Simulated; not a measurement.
```json
{"atom": "C", "x (Å)": "-1.2860", "y (Å)": "-0.4955", "z (Å)": "1.5012"}
{"atom": "C", "x (Å)": "-0.9637", "y (Å)": "-0.6365", "z (Å)": "2.7931"}
{"atom": "F", "x (Å)": "-0.2248", "y (Å)": "0.4472", "z (Å)": "-1.4499"}
{"atom": "F", "x (Å)": "1.6111", "y (Å)": "0.6452", "z (Å)": "0.7945"}
{"atom": "Ga", "x (Å)": "0.0089", "y (Å)": "0.1947", "z (Å)": "0.2605"}
{"atom": "H", "x (Å)": "-2.2867", "y (Å)": "-0.7736", "z (Å)": "1.1538"}
{"atom": "H", "x (Å)": "0.0261", "y (Å)": "-0.3698", "z (Å)": "3.1791"}
{"atom": "H", "x (Å)": "-1.6791", "y (Å)": "-1.0272", "z (Å)": "3.5265"}
```

Geometry: PBE0-D3(BJ)/def2-SVP.

Computed with isolated molecule in a Gaussian basis; Kohn-Sham density functional theory, functional PBE0.

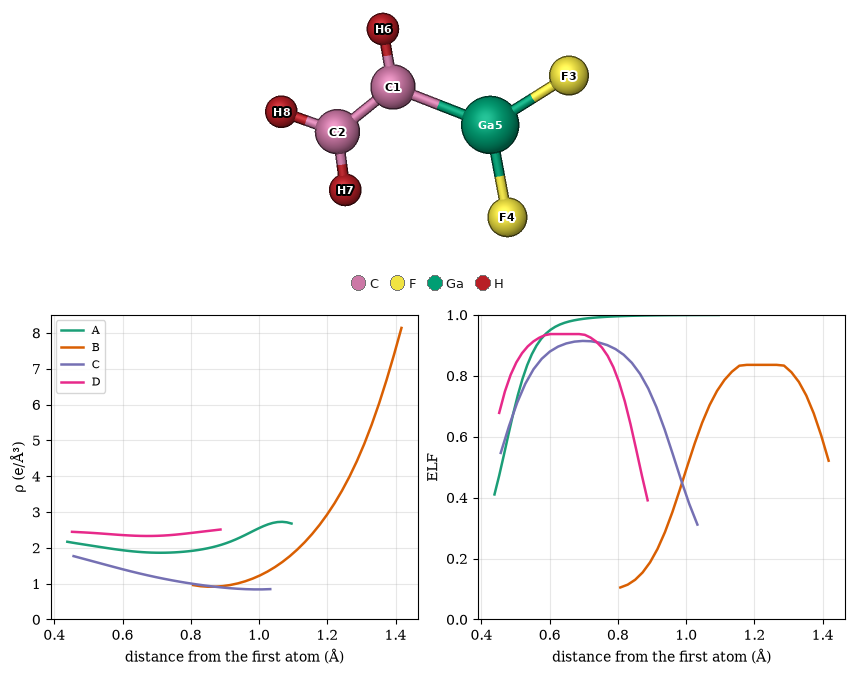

C2H3F2Ga. Total electron density and electron localisation function along straight lines between neighbouring atoms. The curves leave out the atomic cores. The structure is drawn too.

Which curve belongs to which contact (C–C, C–Ga, C–H and Ga–F)? The first atom named is at distance zero.

Answer. Curve A: C–H (1.10 Å): ρ at the midpoint is about 2 e/Å³; the ELF climbs to about 1 towards the hydrogen, as it does in any bond to H; an ordinary covalent bond to hydrogen. Curve B: Ga–F (1.74 Å): ρ is about 0.92 e/Å³ halfway; the ELF peaks at about 0.85 in the valence shell of F, 0.6 Å from its nucleus, and is about 0.15 at the midpoint. Curve C: C–Ga (1.92 Å): the density is about 0.85 e/Å³ at the midpoint; the ELF peaks at about 0.90 in the valence shell of C, 0.7 Å from its nucleus, and is about 0.55 at the midpoint. Curve D: C–C (1.34 Å): the density is about 2.3 e/Å³ at the midpoint; the ELF peaks at about 0.95 between the atoms; a multiple bond.

Time and hardware: the run behind this (8 atoms in its input) took 9 s on 2 threads of Arm Neoverse V1. Launch command: `dft run input.yaml --threads 2 --pin off --max-ram 4350MiB --events-out events.jsonl --progress --plain --runs-dir runs`. The host was shared, and the program was a development build.
